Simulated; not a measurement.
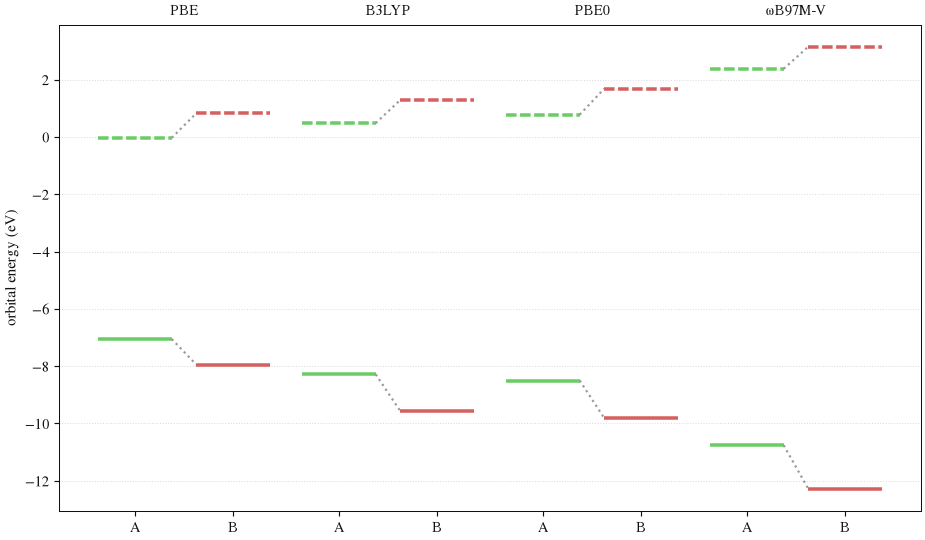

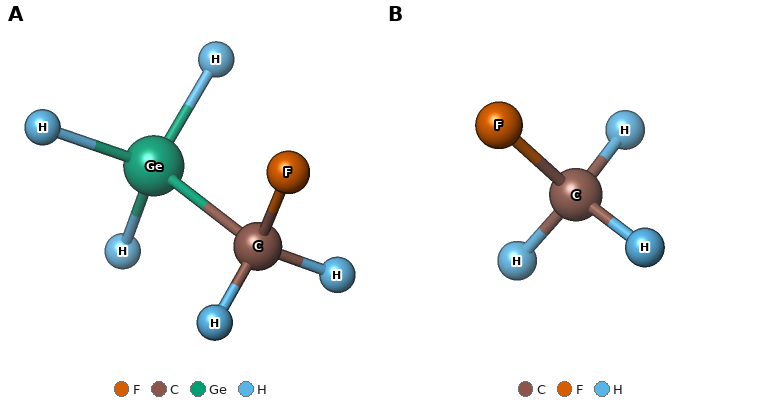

One change: A, CH₅FGe (SMILES F[CH2][GeH3]), becomes B, CH₃F (SMILES CF). GeH₃ on C is replaced by H. HOMO (solid) and LUMO (dashed) computed in def2-TZVPP at PBE0-D4/def2-TZVP geometries, both minima by their frequencies, gas phase. Empty levels above zero depend strongly on the basis.

Q: What does the change do to HOMO and LUMO?

A: PBE: the HOMO falls by 0.89 eV, the LUMO rises by 0.86 eV, and the separation goes from 7.02 to 8.77 eV. B3LYP: the HOMO falls by 1.28 eV, the LUMO rises by 0.81 eV, and the separation goes from 8.77 to 10.85 eV. PBE0: the HOMO falls by 1.31 eV, the LUMO rises by 0.91 eV, and the separation goes from 9.28 to 11.49 eV. ωB97M-V: the HOMO falls by 1.51 eV, the LUMO rises by 0.77 eV, and the separation goes from 13.14 to 15.42 eV.

Q: Do the functionals agree on the effect?

A: They agree on the direction for both levels; the HOMO shift lies between −1.51 and −0.89 eV and the LUMO shift between 0.77 and 0.91 eV, while the separations themselves differ by up to 6.6 eV between functionals.
